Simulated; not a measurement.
# Graphene zigzag nanoribbon, H-capped, B on C sites (78 atoms): cost and accuracy of settings, part 2 of 3

One fixed geometry of graphene zigzag nanoribbon, H-capped, B on C sites (78 atoms) is solved on a ladder of settings. A setting counts as converged where the r.m.s. difference of forces stays under 1 % of the r.m.s. force.

Kohn-Sham DFT, PBE+D3(BJ), PAW (set soft_2), plane waves.

The cell: 64 C, 8 B and 6 H. Beside vacuum, support functions can miss their usual error bounds without a warning. The main run has no spin polarisation.

So far. Step 3 (Dispersion D4): Forces differ from the reference by 9.3 meV/Å r.m.s., 0.54 % of their size. Step 4 (K-mesh 3×1×1): Forces differ from the reference by 155 meV/Å r.m.s., 9.0 % of their size, far over a tolerance of 1 %; the energy by +1.3 meV/atom. It took 1.7 min and 16 cycles; the reference's time can't be set against it, since the two runs asked for unlike analyses. This is the tighter run, so the reference isn't converged in this setting (nor is this run shown to be).

### 5. Support functions low

The cell is solved in localised support functions.

This step: Kohn-Sham DFT, PBE+D3(BJ), PAW (set soft_2), localised support functions (low).

The input, input.yaml:

```yaml
crystal:
  lattice:
    - [7.38, 0.0, 0.0]
    - [0.0, 36.32479, 0.0]
    - [0.0, 0.0, 10.0]
  atoms:
    [... the 78 atom lines of step 2 ...]
kpoints:
  mp_grid: { grid: [2, 1, 1] }
hamiltonian:
  xc: pbe
  dispersion: d3bj
scf:
  occupations: { method: gaussian, width: 0.05 }
  eigensolver: { kind: { support_functions: { accuracy: low } } }
  mixing: { beta: 0.2 }
  max_iter: 150
output:
  forces: true
  eigenvalues: true
```

Launch:

```
$ dft run input.yaml --threads 4 --pin off --max-ram 8192MiB --backend cpu --events-out ev --progress --plain --runs-dir out
```

Numbers of over 12 decimals in the logs are rounded to 6 here.

Output:

```text
Warning: scf.eigensolver.kind.support_functions: disabling space-group detection — the functions' gradient is summed over unrotated k-points, so no spatial operation reduces the k-mesh or symmetrises the density; time reversal is kept, so that k and −k are solved as one point where they differ and the mesh holds both, and exact exchange and, on two spinor components, a DFT+U term hold to it where the run has them: [...]
settings of this run that can trade accuracy for cost: scf.eigensolver.kind.support_functions; scf.eigensolver.kind.support_functions.accuracy: low [...]
[...]
Crystal: 78 atoms, lattice volume = 2680.770 Å³
Basis set: ecut = 420 eV, 52449 PW (Γ), exchange–correlation on 100×486×144 points (8 copies of the dense FFT grid, shifted against one another)
Bands: 172, of which v1, the nominal top of the filled ones, is band 143 counted from 1 (142 counted from 0)
Symmetry: 1 space group operations
k-points: 2
[...]
SCF iter   1: F=—  HF=-17422.484168 eV  |F-HF|=—  |Δ(HF+E_count)|=         —  Δρ=5.73e-2  dr2=1.10e2  ethr=1.00e-1
[...]
SCF iter  24: F=—  HF=-17391.003280 eV  |F-HF|=—  |Δ(HF+E_count)|=   1.53e-5  Δρ=1.96e-5  dr2=1.87e-5  ethr=4.14e-8  κ⁻¹=1.1e-6(r=7)
SCF iter  25: F=-17391.003297 eV  HF=-17391.003298 eV  |F-HF|=4.99e-7  |Δ(HF+E_count)|=   1.73e-5  Δρ=8.96e-6  dr2=1.56e-6  ethr=6.54e-9
SCF 1 converged in 25 iterations: F = -17391.003766 eV  dr2 = 1.56e-6
[...]
SCF converged after 25 iterations
Stability not checked: this state was not tested for a lower state beside it, because the mixer in use, unlike msr1, does not test its closes by its own steps (another_mixer; see scf.mixing.algorithm and scf.lower_state_search)
Free energy (F): -17391.003766 eV
[...]
Internal energy: -17390.961363 eV  (E = F + TS)
E sigma→0 (E₀):  -17390.982565 eV
Entropy (-TS):   -0.042404 eV (-0.544 meV/atom)
Fermi energy:    -2.511367 eV
[...]
Σ components = -17391.003766   (vs F -17391.003766, Δ=0.00e0)
--- Forces (eV/Å), atoms counted from 1 ---
  atom   1  C      0.96932185    -1.29245484    -0.23037228
  atom   2  C      0.64313861    -0.00912077     0.46234840
  atom   3  C     -1.66846043     1.51989942     0.73416527
  atom   4  C      1.86070378     0.93115456    -0.44683204
[...]
atom  78  H      0.13160794    -0.93332773     0.09788674
  max |Σ_I F_I| component: 2.05e-2 eV/Å
--- Band table (eV) ---
[...]
```

The job ended after 2.9 min (4 threads of Arm Neoverse V2, shared host; peak memory 3.5 GiB; 11 min of CPU time).

The program notes that the band table was not solved further than the SCF left it and it switched symmetry off.

Keys that differ from the reference: support_functions.accuracy = "low", scf.max_iter = 150 and scf.mixing.beta = 0.2.

Forces differ from the reference by 2.1 meV/Å r.m.s., 0.12 % of their size, well within a tolerance of 1 %; the energy by -3.5 meV/atom. It took 2.9 min and 25 cycles; the reference's time can't be set against it, since the two runs asked for unlike analyses.

### 6. Accuracy low

The program's preset is set to low. The cutoff stays at 420 eV, so this doesn't test the plane-wave basis.

This step: Kohn-Sham DFT, PBE+D3(BJ), PAW (set soft_2), plane waves.

input.yaml, the sections that differ from step 5:

```yaml
scf:
  occupations: { method: gaussian, width: 0.05 }
output:
  forces: true
  populations: intrinsic
  dos:
    method: { smearing: { sigma: 0.08 } }
    de: 0.1
    projected:
      site_lists:
        B: [B]
        C: [C]
        H: [H]
        sheet: [0, 1, 2, 3, 4, 5, 6, 7, 8, 9, 10, 11, 12, 13, 14, 15, 16, 17, 18, 19, 20, 21, 22, 23, 24, 25, 26, 27, 28, 29, 30, 31, 32, 33, 34, 35, 36, 37, 38, 39, 40, 41, 42, 43, 44, 45, 46, 47, 48, 49, 50, 51, 52, 53, 54, 55, 56, 57, 58, 59, 60, 61, 62, 63, 64, 65, 66, 67, 68, 69, 70, 71]
        hydrogen: [72, 73, 74, 75, 76, 77]
  eigenvalues: true
accuracy: low
# crystal, kpoints, hamiltonian: as in step 5
```

Output:

```text
[...]
Crystal: 78 atoms, lattice volume = 2680.770 Å³
Basis set: ecut = 420 eV, 52449 PW (Γ), exchange–correlation on 100×486×144 points (8 copies of the dense FFT grid, shifted against one another)
Bands: 221, of which v1, the nominal top of the filled ones, is band 143 counted from 1 (142 counted from 0)
Symmetry: 1 space group operations
[...]
k-points: 2
[...]
SCF iter   1: F=—  HF=-17391.533682 eV  |F-HF|=—  |Δ(HF+E_count)|=         —  Δρ=7.32e-3  dr2=6.03e0  ethr=1.77e-3  ⟨swp⟩=7.0  Hψ=2271  notcnv=0  defer=124
[...]
SCF iter  19: F=-17390.731762 eV  HF=-17390.731761 eV  |F-HF|=8.61e-8  |Δ(HF+E_count)|=   2.77e-7  Δρ=1.09e-6  dr2=8.70e-8  ethr=3.50e-11  ⟨swp⟩=28.5  Hψ=4566  notcnv=0
SCF 1 converged in 19 iterations: F = -17390.731762 eV  dr2 = 8.70e-8
[...]
SCF converged after 19 iterations
Free energy (F): -17390.731762 eV
[...]
Internal energy: -17390.689366 eV  (E = F + TS)
E sigma→0 (E₀):  -17390.710564 eV
Entropy (-TS):   -0.042396 eV (-0.544 meV/atom)
Fermi energy:    -2.511061 eV
[...]
--- Forces (eV/Å), atoms counted from 1 ---
  atom   1  C      0.97056896    -1.29356535    -0.23024471
  atom   2  C      0.64329972    -0.00578083     0.46205411
  atom   3  C     -1.66969627     1.52017777     0.73393641
  atom   4  C      1.86152593     0.93361119    -0.44669509
  atom   5  C      1.28415636    -2.66725667     0.59854863
  atom   6  C     -6.03547856    -3.36650151    -0.69051182
  atom   7  C      0.82196981     2.68773010    -0.32651684
  atom   8  C      0.49610997    -2.40703272    -0.01225951
  atom   9  C      2.86492007     1.67911039    -0.39936825
  atom  10  C     -0.23988832     0.91654673     0.76645286
  atom  11  C     -1.06166751    -1.41224897    -0.27430103
  atom  12  C      2.56655178    -1.82935921     0.20304340
  atom  13  C     -0.02111268     2.95663384    -0.10377300
  atom  14  B     -0.55607033     0.14509110    -0.01759660
[...]
atom  77  H      0.34143523     0.41137137     0.03352148
  atom  78  H      0.13207748    -0.92396110     0.09767605
  max |Σ_I F_I| component: 1.11e-4 eV/Å
--- Band table (eV) ---
[...]
--- intrinsic populations: 78 sites ---
  site symbol       q [e]
     0      C      4.0005
     1      C      4.1207
     2      C      3.9661
[...]
77      H      0.8470
  spilling = -0.000000 (of n_electrons = 286.000000)
```

The job ended after 66 s (4 threads; peak memory 5.9 GiB; 4.4 min of CPU time).

Forces differ from the reference by 0 meV/Å r.m.s., 0 % of their size. The change had no effect here: energy, forces and cycles are those of the reference.

### 7. Another setting: basis.ecutwfc = "450 eV"

Changed here: basis.ecutwfc = "450 eV".

Changes to input.yaml since step 6:

```diff
@@ -16,5 +16,5 @@
   forces: true
-  populations: intrinsic
+  populations: true
   dos:
-    method: { smearing: { sigma: 0.08 } }
+    method: { smearing: { sigma: 0.15 } }
     de: 0.1
@@ -28,2 +28,3 @@
   eigenvalues: true
-accuracy: low
+basis:
+  ecutwfc: "450 eV"
```

Output:

```text
[...]
Crystal: 78 atoms, lattice volume = 2680.770 Å³
Basis set: ecut = 450 eV, 58119 PW (Γ), exchange–correlation on 108×512×144 points (8 copies of the dense FFT grid, shifted against one another)
Bands: 221, of which v1, the nominal top of the filled ones, is band 143 counted from 1 (142 counted from 0)
Symmetry: 1 space group operations
[...]
k-points: 2
[...]
SCF iter   1: F=—  HF=-17391.677345 eV  |F-HF|=—  |Δ(HF+E_count)|=         —  Δρ=7.32e-3  dr2=6.03e0  ethr=1.77e-3  ⟨swp⟩=7.0  Hψ=2264  notcnv=0  defer=124
[...]
SCF iter  19: F=—  HF=-17390.873437 eV  |F-HF|=—  |Δ(HF+E_count)|=   4.05e-7  Δρ=1.48e-6  dr2=1.22e-7  ethr=1.02e-10  ⟨swp⟩=2.0  Hψ=485  notcnv=0  defer=141
SCF iter  20: F=-17390.873437 eV  HF=-17390.873437 eV  |F-HF|=8.15e-8  |Δ(HF+E_count)|=   1.12e-7  Δρ=1.03e-6  dr2=5.16e-8  ethr=3.50e-11  ⟨swp⟩=29.0  Hψ=4363  notcnv=0
SCF 1 converged in 20 iterations: F = -17390.873437 eV  dr2 = 5.16e-8
[...]
SCF converged after 20 iterations
Free energy (F): -17390.873437 eV
[...]
Internal energy: -17390.831038 eV  (E = F + TS)
E sigma→0 (E₀):  -17390.852237 eV
Entropy (-TS):   -0.042399 eV (-0.544 meV/atom)
Fermi energy:    -2.511101 eV
[...]
Σ components = -17390.873437   (vs F -17390.873437, Δ=0.00e0)
--- Forces (eV/Å), atoms counted from 1 ---
  atom   1  C      0.96980490    -1.29337826    -0.23033731
  atom   2  C      0.64315500    -0.01076511     0.46218673
  atom   3  C     -1.66882450     1.51979050     0.73399685
  atom   4  C      1.86099696     0.93317492    -0.44676315
[...]
atom  78  H      0.13184306    -0.92699006     0.09774772
  max |Σ_I F_I| component: 8.90e-5 eV/Å
--- Band table (eV) ---
[...]
--- Löwdin populations: 78 sites ---
  site symbol       q [e]
     0      C      3.9511
     1      C      4.0645
     2      C      3.9280
[...]
77      H      0.8352
  spilling = 0.011104 (of n_electrons = 286.000000)
```

Elapsed: 69 s, on 4 threads; peak memory 6.5 GiB; 4.5 min of CPU time.

Forces differ from the reference by 1.2 meV/Å r.m.s., 0.069 % of their size, well within a tolerance of 1 %; the energy by -1.8 meV/atom.

### 8. All settings compared

Each row is set against the plane-wave reference (Kohn-Sham DFT, PBE+D3(BJ), PAW (set soft_2), plane waves; r.m.s. force component 1.73 eV/Å). Energies are set beside the reference only for runs with its functional, potentials and electron count. Times are for 4 threads of Arm Neoverse V2, shared host. The reference's time includes the DOS, ELF and grids, which some other runs skip.

| run | Δ force, r.m.s. (meV/Å) | share of r.m.s. force (%) | Δ energy (meV/atom) | cycles | time | host memory (GiB) |
| --- | --- | --- | --- | --- | --- | --- |
| reference | - | - | - | 19 | 71 s | 5.9 |
| dispersion D4 | 9.31 | 0.538 | - | 19 | 68 s | 5.9 |
| k-mesh 3×1×1 | 155 | 8.98 | 1.31 | 16 | 1.7 min | 4.6 |
| support functions low | 2.08 | 0.12 | -3.49 | 25 | 2.9 min | 3.5 |
| accuracy low | 0 | 0 | 0 | 19 | 66 s | 5.9 |
| basis.ecutwfc = "450 eV" | 1.19 | 0.0685 | -1.82 | 20 | 69 s | 6.5 |

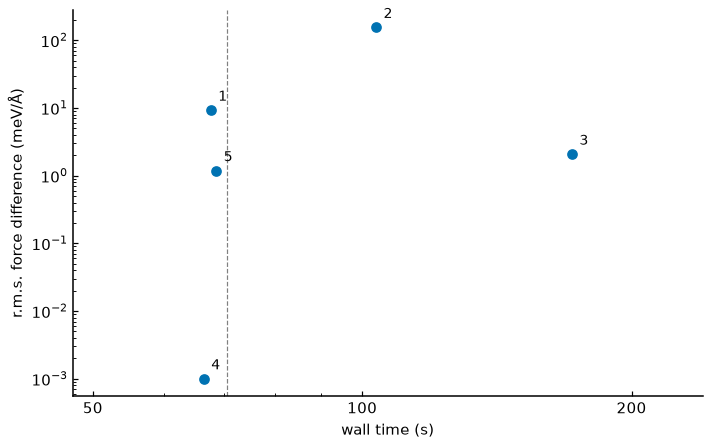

Force difference from the reference against wall time; the dashed line marks the reference's time. Points: 1 dispersion D4; 2 k-mesh 3×1×1; 3 support functions low; 4 accuracy low; 5 basis.ecutwfc = "450 eV".

### 9. The reference in detail

With the settings judged, the reference run is read for its physics.

Length of the force by element:

| element | coordination | atoms | mean length of the force (eV/Å) | spread | least | most |
| --- | --- | --- | --- | --- | --- | --- |
| B | all | 8 | 2.13 | 1.57 | 0.575 | 5.36 |
| C | all | 64 | 2.77 | 1.53 | 0.328 | 6.95 |
| H | all | 6 | 0.738 | 0.469 | 0.173 | 1.65 |

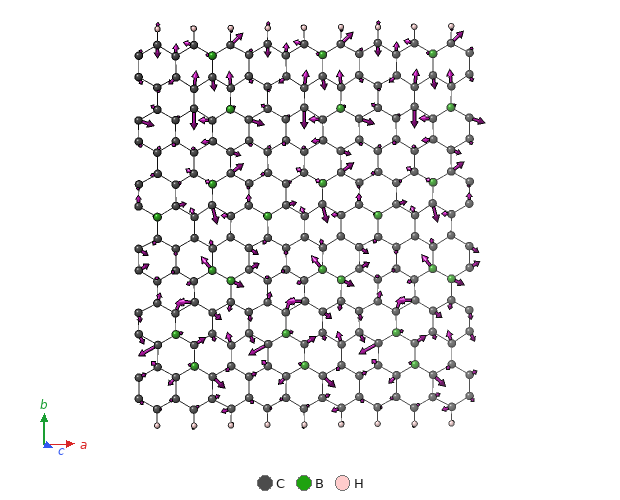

Forces as arrows; the longest in the cell is 6.95 eV/Å. 3×1×1 cells are drawn. Some periodic images of atoms are drawn too.

Löwdin charges by element (they lack the spilled electrons, 0.041 e an atom on average):

| element | coordination | atoms | mean charge (e) | spread | least | most |
| --- | --- | --- | --- | --- | --- | --- |
| B | all | 8 | 0.079 | 0.0277 | 0.0233 | 0.107 |
| C | all | 64 | 0.0215 | 0.0657 | -0.136 | 0.103 |
| H | all | 6 | 0.195 | 0.0179 | 0.165 | 0.223 |

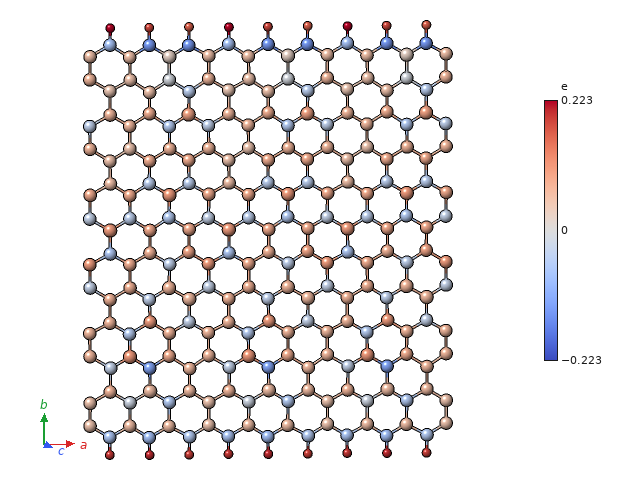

Atoms coloured by Löwdin charge. 3×1×1 cells are drawn. Some periodic images of atoms are drawn too.

By region:

| region | atoms | mean length of the force (eV/Å) |
| --- | --- | --- |
| sheet | 72 | 2.70 |
| hydrogen | 6 | 0.738 |

States in the cell by windows of 1 eV, zero at the Fermi level; the larger projections on atomic orbitals stand beside the total:

| from (eV) | to (eV) | total | sheet | C p | B p | C s |
| --- | --- | --- | --- | --- | --- | --- |
| -18 | -17 | 8.4 | 8.2 | 1.1 | 0.2 | 6.8 |
| -17 | -16 | 9.2 | 9.0 | 2.0 | 0.3 | 6.5 |
| -16 | -15 | 12.3 | 12.0 | 3.8 | 0.4 | 7.6 |
| -15 | -14 | 8.6 | 8.4 | 3.1 | 0.2 | 4.9 |
| -14 | -13 | 12.8 | 12.5 | 5.1 | 0.5 | 6.7 |
| -13 | -12 | 11.6 | 11.3 | 5.1 | 0.4 | 5.4 |
| -12 | -11 | 10.5 | 10.1 | 5.3 | 0.5 | 4.1 |
| -11 | -10 | 11.0 | 10.6 | 6.3 | 0.5 | 3.5 |
| -10 | -9 | 13.2 | 12.9 | 8.2 | 0.6 | 3.7 |
| -9 | -8 | 13.6 | 13.0 | 9.6 | 0.6 | 2.5 |
| -8 | -7 | 11.1 | 10.6 | 7.9 | 0.5 | 1.7 |
| -7 | -6 | 20.1 | 19.1 | 15.9 | 0.7 | 2.1 |
| -6 | -5 | 28.4 | 27.2 | 24.1 | 1.1 | 1.4 |
| -5 | -4 | 27.4 | 26.6 | 24.1 | 1.2 | 0.8 |
| -4 | -3 | 28.7 | 28.0 | 24.7 | 2.4 | 0.7 |
| -3 | -2 | 19.0 | 18.8 | 15.6 | 2.6 | 0.5 |
| -2 | -1 | 20.8 | 20.6 | 17.8 | 2.4 | 0.3 |
| -1 | 0 | 18.1 | 18.0 | 14.9 | 3.0 | 0.1 |
| 0 | 1 | 7.1 | 7.1 | 5.9 | 1.1 | 0.0 |
| 1 | 2 | 3.7 | 3.6 | 3.4 | 0.3 | 0.0 |
| 2 | 3 | 3.7 | 3.6 | 3.3 | 0.3 | 0.0 |
| 3 | 4 | 13.7 | 12.1 | 11.5 | 0.6 | 0.0 |
| 4 | 5 | 20.6 | 11.8 | 10.1 | 1.3 | 0.2 |

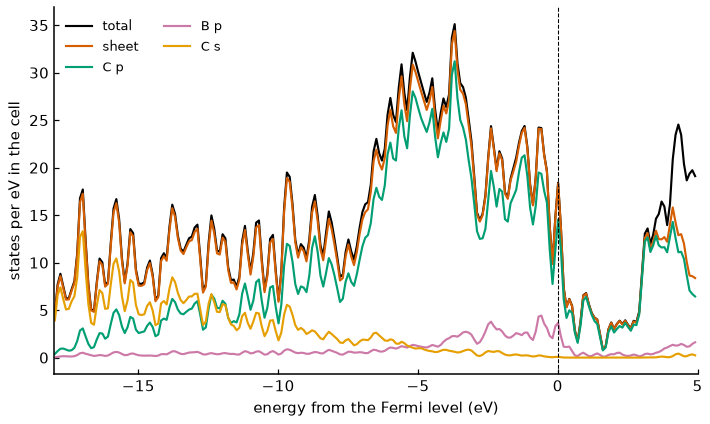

Total and projected density of states, with the broadening of the input.

The levels nearest the highest filled one (over half full), pooled over k-points and spins:

| level less the highest filled one (eV) | occupation |
| --- | --- |
| -0.368 | 2 |
| -0.301 | 2 |
| -0.0397 | 1.78 |
| -0.0291 | 1.64 |
| -0.0201 | 1.49 |
| 0 | 1.07 |
| 0.0849 | 0.021 |
| 0.146 | 0 |
| 0.386 | 0 |
| 0.513 | 0 |
| 0.901 | 0 |
| 0.997 | 0 |

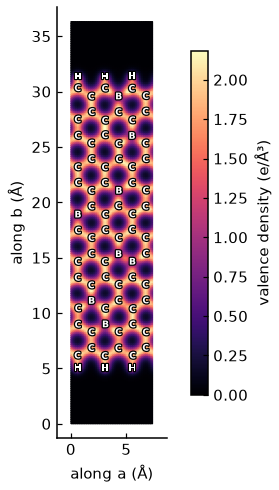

Valence density in the ab plane at fractional z = 0.494, with atoms of C and B and H within 0.2 Å of it. It is the smooth field of the valence electrons, not physical close to the nuclei. The map starts off the cell's origin, so that atoms lie inside it.

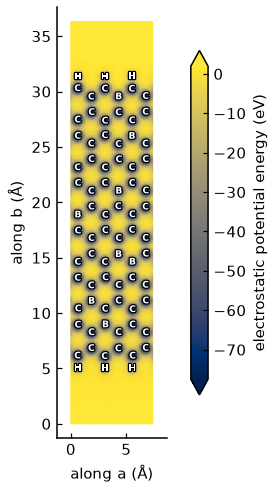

Electrostatic potential energy in the ab plane at fractional z = 0.494, with atoms of C and B and H within 0.2 Å of it. With pseudopotentials it is smooth inside the atoms' cores, unlike the true potential. The map starts off the cell's origin, so that atoms lie inside it.

Mean Löwdin charges: B +0.08, C +0.02, H +0.20 e (they miss 1.1 % of the electrons, so they add up to more than the cell's charge). Charges this small depend on the projection, at times even in sign. Within 0.4 eV of the Fermi level the largest share is C p (81 % of the projected weight).

(Part 2 of 3 ends here.)

[Logs are printed without paths, hosts, clocks, repeated set-up lines and the standing remarks that a program may print on its own settings, such as how far it seeks lower states.]

[Hosts, paths, dates, database ids (printed as entryN), source tags and the programs' standing remarks are cut or masked in the printed files.]
